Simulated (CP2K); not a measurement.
# C2H2F4 (norflurane) at Pade/SZV-MOLOPT-SR-GTH (core potential)

Aim: the vertical singlet–triplet gap of C2H2F4 (norflurane) at Pade/SZV-MOLOPT-SR-GTH (core potential), from 2 runs. 

The results are computed with CP2K 2026.2.

2 further runs of the same task are left out: 1 that didn't finish, 1 set aside as unsound or not needed.

### Step 1. Starting point

The species is C2H2F4 (8 atoms), meant as a singlet with charge 0. SMILES: `FCC(F)(F)F`. Geometry: relaxed at PBE0-D4/def2-TZVP.

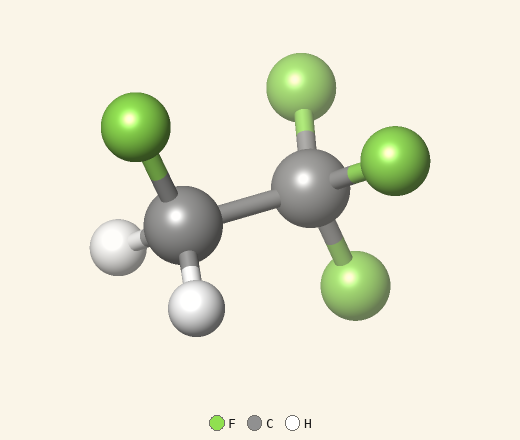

The structure, seen from a chosen angle (fluorine green, carbon grey, hydrogen white).

### Step 2. The energy at Pade/SZV-MOLOPT-SR-GTH (core potential)

File mol.inp:

```
&FORCE_EVAL
    METHOD QS
    &DFT
        BASIS_SET_FILE_NAME BASIS_MOLOPT
        POTENTIAL_FILE_NAME GTH_POTENTIALS
        &QS
            METHOD GPW
            EPS_DEFAULT 1.0E-10
        &END QS
        &MGRID
            CUTOFF 400
            REL_CUTOFF 50
            NGRIDS 4
        &END MGRID
        &POISSON
            PERIODIC NONE
            POISSON_SOLVER MULTIPOLE
        &END POISSON
        &SCF
            SCF_GUESS ATOMIC
            EPS_SCF 1.0E-06
            MAX_SCF 80
            ADDED_MOS 10
            &DIAGONALIZATION
                ALGORITHM STANDARD
            &END DIAGONALIZATION
            &MIXING
                METHOD BROYDEN_MIXING
                ALPHA 0.3
                NBUFFER 8
            &END MIXING
        &END SCF
        &XC
            &XC_FUNCTIONAL PADE
            &END XC_FUNCTIONAL
        &END XC
        &PRINT
            &MOMENTS
                PERIODIC F
                REFERENCE COM
                MAX_MOMENT 1
            &END MOMENTS
            &MO ON
                ENERGIES T
                OCCUPATION_NUMBERS T
                NDIGITS 6
                &EACH
                    QS_SCF 0
                &END EACH
                ADD_LAST NUMERIC
            &END MO
            &HIRSHFELD OFF
            &END HIRSHFELD
        &END PRINT
    &END DFT
    &SUBSYS
        &CELL
            ABC 9.6 9.9 9
            PERIODIC NONE
        &END CELL
        &COORD
            F     -0.224600    -1.506500     0.915200
            C     -0.211200    -0.737800    -0.211700
            C      0.211200     0.674300     0.135500
            F      1.434400     0.711300     0.662400
            F      0.217100     1.411800    -0.982100
            F     -0.624600     1.243600     1.002900
            H      0.502000    -1.148600    -0.930100
            H     -1.212300    -0.705100    -0.647900
        &END COORD
        &TOPOLOGY
            &CENTER_COORDINATES
            &END CENTER_COORDINATES
        &END TOPOLOGY
        &KIND F
            BASIS_SET SZV-MOLOPT-SR-GTH-q7
            POTENTIAL GTH-PADE-q7
        &END KIND
        &KIND C
            BASIS_SET SZV-MOLOPT-SR-GTH-q4
            POTENTIAL GTH-PADE-q4
        &END KIND
        &KIND H
            BASIS_SET SZV-MOLOPT-SR-GTH-q1
            POTENTIAL GTH-PADE-q1
        &END KIND
    &END SUBSYS
&END FORCE_EVAL

&GLOBAL
    PROJECT_NAME mol
    RUN_TYPE ENERGY
    PRINT_LEVEL MEDIUM
&END GLOBAL
```

Started as:

```sh
$ OMP_NUM_THREADS=1 cp2k.psmp -i mol.inp -o mol.out
```

Standard output:

```text
CP2K| version string:                                       CP2K version 2026.2
[...]
 GLOBAL| Method name                                                        CP2K
[...]
 GLOBAL| Run type                                                         ENERGY
[...]
 *** WARNING in qs_environment.F:2210 :: More added MOs requested than     ***
 *** available. The full set of unoccupied MOs will be used. Use           ***
 *** 'ADDED_MOS -1' to always use all available MOs and to get rid of this ***
[...]
 DFT| Spin restricted Kohn-Sham (RKS) calculation                            RKS
 DFT| Multiplicity                                                             1
[...]
 DFT| Charge                                                                   0
[...]
 FUNCTIONAL| PADE:
 QS| Method:                                                                 GPW
[...]
 QS| Density cutoff [a.u.]:                                                200.0
[...]
 QS| Relative density cutoff [a.u.]:                                        25.0
[...]
                             - Atoms:                                          8
[...]
                             - Spherical basis functions:                     26
[...]
 Number of electrons:                                                         38
[...]
     1 NoMix/Diag. 0.30E+00    0.3     1.58441037      -108.9427716652 -1.09E+02
[...]
    18 Broy./Diag. 0.30E+00    0.6     0.00000064      -109.1070060892 -2.11E-05
  *** SCF run converged in    18 steps ***
[...]
  Overlap energy of the core charge distribution:               0.00000116831978
  Self energy of the core charge distribution:               -281.71652982875275
  Core Hamiltonian energy:                                     81.68095942308257
  Hartree energy:                                             113.37072717926893
  Exchange-correlation energy:                                -22.44216403116327
  Total energy:                                              -109.10700608924473
[...]
                     Mulliken Population Analysis
 #  Atom  Element  Kind  Atomic population                           Net charge
       1     F        1          7.300158                             -0.300158
       2     C        2          3.986193                              0.013807
       3     C        2          3.309202                              0.690798
       4     F        1          7.255770                             -0.255770
       5     F        1          7.264275                             -0.264275
       6     F        1          7.255813                             -0.255813
       7     H        3          0.814348                              0.185652
       8     H        3          0.814241                              0.185759
 # Total charge                             38.000000                 -0.000000
[...]
  Dipole moment [Debye]
    X= -0.6309504E+00 Y= -0.1064782E+01 Z= -0.2158250E+01  Total=      2.4879513
 ENERGY| Total FORCE_EVAL ( QS ) energy [hartree]           -109.107006089244734
[...]
```

Wall time 11 s (1 thread of Arm Neoverse V1, shared host); peak memory 1.2 GiB.

### Step 3. The triplet

File qs.inp:

```
&GLOBAL
 PROJECT qs
 RUN_TYPE ENERGY
 PRINT_LEVEL MEDIUM
&END GLOBAL

&FORCE_EVAL
 METHOD QS
 &DFT
  BASIS_SET_FILE_NAME BASIS_MOLOPT
  POTENTIAL_FILE_NAME GTH_POTENTIALS
  CHARGE 0
  MULTIPLICITY 3
  UKS T
  # Quickstep
  &QS
   METHOD GPW
   EPS_DEFAULT 1.0E-10
  &END QS
  # real-space grids
  &MGRID
   CUTOFF 400
   REL_CUTOFF 50
   NGRIDS 4
  &END MGRID
  &POISSON
   PERIODIC NONE
   POISSON_SOLVER MULTIPOLE
  &END POISSON
  &SCF
   SCF_GUESS ATOMIC
   EPS_SCF 1.0E-06
   MAX_SCF 30
   &OT ON
    MINIMIZER DIIS
    PRECONDITIONER FULL_ALL
   &END OT
   &OUTER_SCF
    EPS_SCF 1.0E-06
    MAX_SCF 5
   &END OUTER_SCF
  &END SCF
  &XC
   &XC_FUNCTIONAL PADE
   &END XC_FUNCTIONAL
  &END XC
  &PRINT
   &MOMENTS
    PERIODIC F
    REFERENCE COM
    MAX_MOMENT 1
   &END MOMENTS
   &MO_CUBES
    NLUMO 3
    NHOMO -1
    WRITE_CUBE F
   &END MO_CUBES
   &HIRSHFELD OFF
   &END HIRSHFELD
  &END PRINT
 &END DFT
 # atoms, cell and kinds
 &SUBSYS
  &CELL
   ABC [angstrom] 9.6 9.9 9
   PERIODIC NONE
  &END CELL
  &COORD
   F     -0.224600    -1.506500     0.915200
   C     -0.211200    -0.737800    -0.211700
   C      0.211200     0.674300     0.135500
   F      1.434400     0.711300     0.662400
   F      0.217100     1.411800    -0.982100
   F     -0.624600     1.243600     1.002900
   H      0.502000    -1.148600    -0.930100
   H     -1.212300    -0.705100    -0.647900
  &END COORD
  &TOPOLOGY
   &CENTER_COORDINATES
   &END CENTER_COORDINATES
  &END TOPOLOGY
  &KIND F
   BASIS_SET SZV-MOLOPT-SR-GTH-q7
   POTENTIAL GTH-PADE-q7
  &END KIND
  &KIND C
   BASIS_SET SZV-MOLOPT-SR-GTH-q4
   POTENTIAL GTH-PADE-q4
  &END KIND
  &KIND H
   BASIS_SET SZV-MOLOPT-SR-GTH-q1
   POTENTIAL GTH-PADE-q1
  &END KIND
 &END SUBSYS
&END FORCE_EVAL
```

Started as:

```sh
$ OMP_NUM_THREADS=1 cp2k.psmp qs.inp > qs.out
```

Standard output:

```text
CP2K| version string:                                       CP2K version 2026.2
[...]
 GLOBAL| Method name                                                        CP2K
[...]
 GLOBAL| Run type                                                         ENERGY
[...]
 DFT| Spin unrestricted (spin-polarized) Kohn-Sham calculation               UKS
 DFT| Multiplicity                                                             3
[...]
 DFT| Charge                                                                   0
[...]
 FUNCTIONAL| PADE:
 QS| Method:                                                                 GPW
[...]
 QS| Density cutoff [a.u.]:                                                200.0
[...]
 QS| Relative density cutoff [a.u.]:                                        25.0
[...]
                             - Atoms:                                          8
[...]
                             - Spherical basis functions:                     26
[...]
 Number of electrons:                                                         20
[...]
     1 OT DIIS     0.15E+00    0.7     0.18647895      -105.7634131444 -1.06E+02
[...]
     3 OT DIIS     0.15E+00    0.7     0.00000054      -108.7525734000 -4.36E-10
  *** SCF run converged in     3 steps ***
[...]
  Overlap energy of the core charge distribution:               0.00000116831978
  Self energy of the core charge distribution:               -281.71652982875275
  Core Hamiltonian energy:                                     82.30447622335919
  Hartree energy:                                             113.10190245833087
  Exchange-correlation energy:                                -22.44242342123907
  Total energy:                                              -108.75257339998198
[...]
                     Mulliken Population Analysis
 #  Atom  Element  Kind  Atomic population (alpha,beta) Net charge  Spin moment
       1     F        1         3.835347     3.323597    -0.158944     0.511749
       2     C        2         2.292181     1.779727    -0.071907     0.512454
       3     C        2         1.930458     1.493750     0.575792     0.436707
       4     F        1         3.680290     3.557219    -0.237509     0.123071
       5     F        1         3.750163     3.480070    -0.230233     0.270093
       6     F        1         3.680371     3.557198    -0.237570     0.123173
       7     H        3         0.415626     0.404227     0.180147     0.011399
       8     H        3         0.415565     0.404211     0.180224     0.011354
 # Total charge and spin       20.000000    18.000000    -0.000000     2.000000
[...]
  Dipole moment [Debye]
    X= -0.6919104E+00 Y= -0.1545305E+01 Z= -0.1774845E+01  Total=      2.4529130
[...]
 HOMO - LUMO gap [eV] :    0.283990
 ENERGY| Total FORCE_EVAL ( QS ) energy [hartree]           -108.752573399981983
[...]
```

It took 49 s on 1 thread of Arm Neoverse V1, shared host; peak memory 0.74 GiB.

### Step 4. What came out

At Pade/SZV-MOLOPT-SR-GTH (core potential):

| quantity | value |
| --- | --- |
| singlet: total energy | -109.10701 Eh |
| singlet: dipole moment | 2.49 D |
| singlet: HOMO energy | -8.52 eV |
| singlet: LUMO energy | 1.01 eV |
| singlet: HOMO–LUMO gap | 9.53 eV |
| triplet: total energy | -108.75257 Eh |
| triplet: dipole moment | 2.45 D |
| triplet: ⟨S²⟩ | 2.001 |
| vertical energy of the triplet above the singlet | 9.645 eV |

**Reading.** At this shape the triplet lies 9.64 eV (931 kJ/mol) above the singlet. In a minimal basis such a difference can be off by several eV, whatever the method.
